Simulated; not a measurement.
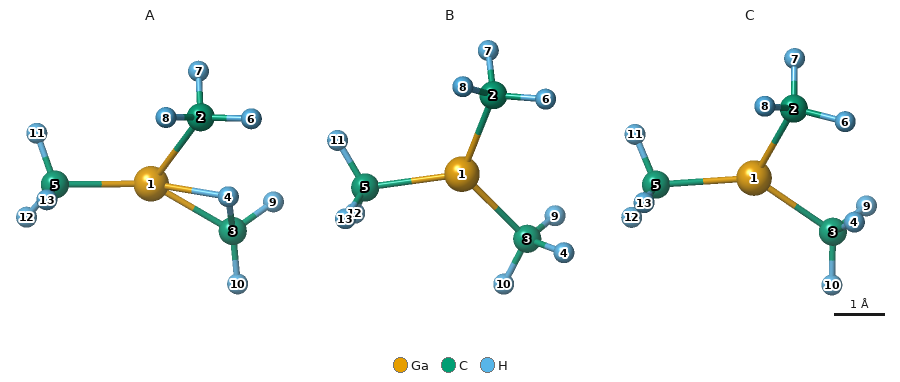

3 geometries from one relaxation of C₃H₉Ga (started from a transition state, displaced along its imaginary mode), in shuffled order. The picture is a ball-and-stick view, seen at a tilt.

Level of theory: RKS PBE0-D4/def2-TZVP. (force threshold 0.005 eV/Å; at most 200 steps)

Q: Order the frames from highest to lowest energy.

A: A, C, B. They are steps 0, 4, 18, at +2.584 eV, +0.376 eV relative to the last. Over 17 accepted moves (18 points after the start) the energy falls by 2.584 eV. Largest force component: 2.4 eV/Å at the start, 0.0015 eV/Å at the end. The line search rejected the trial step at point 17 of the run, counted from 0. The forces were under the threshold at step 10 (counted from 0), but the run went on from there. H4 moves most after the best rigid fit: 1.35 Å. By element the largest moves are H 1.35 Å, Ga 0.64 Å, C 0.51 Å. Among the contacts that change: Ga1–H4 1.791 → 2.577 Å, Ga1–C2 2.158 → 1.976 Å, C3–H4 1.243 → 1.093 Å, Ga1–C3 1.894 → 1.975 Å. Bond angles that change, for instance: Ga1–C3–H4 65.9° → 111.0°, C2–Ga1–C3 88.2° → 120.0°, H4–C3–H10 139.6° → 108.8°.

The PBE0-D4/def2-TZVP run behind this (13 atoms in its input) took 40 s on 8 threads of Intel Xeon Platinum 8488C. Launch command: `dft run in.yaml --threads 8 --pin off --events-out ev --progress --plain --max-ram 19148MiB`. The host was shared, so the time is rough. The program was a development build.
